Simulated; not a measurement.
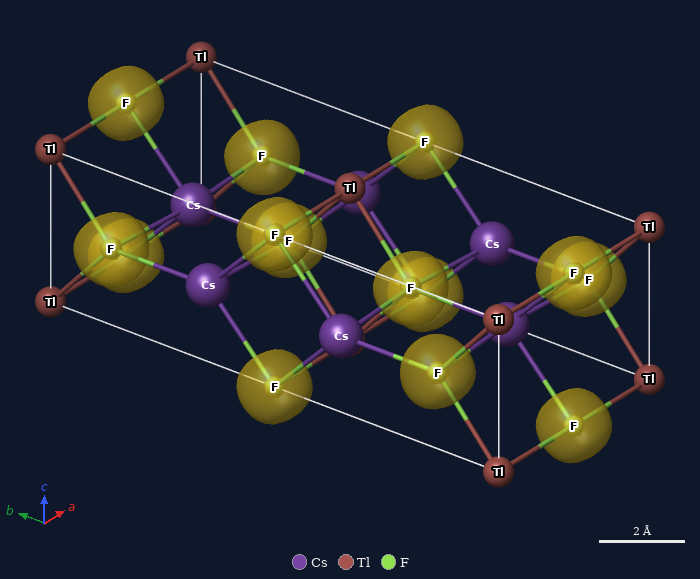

Cs2TlF3. Isosurface of the ELF at 0.65 (yellow), seen at an oblique angle. Only the valence region is drawn (cores and ρ < 0.01 e/Å³ removed). Sticks mark near contacts.

Space group Cmmm; a cell that goes back to a database of computed crystals (as listed there, or changed since), not necessarily the ambient phase; started from the Li2CeO3-65 prototype, which need not be the ambient phase.

Theory: DFT, r2SCAN+rVV10, plane waves, PAW.

In a PAW calculation such maps are meaningful between the atoms, not at the nuclei.

What do the ELF domains correspond to?

The surface consists of six regions wrapped around F (the valence shell of each), counted in one cell of 12 atoms. Any copies at cell faces, edges or corners count once. Profiles from the grid: Tl–F (2.76 Å): the ELF is about 0.10 at the midpoint (no shared electron pair shows on this line). Cs–F (2.88 Å): the ELF is about 0.15 at the midpoint (a largely ionic contact).

Run time: the r2SCAN+rVV10 relaxation behind this (6 atoms in its input) took 2.1 min (wall time) on 2 threads of Arm Neoverse V1, with a peak memory of 1.1 GiB. The host was shared with other jobs. The program was a development build.
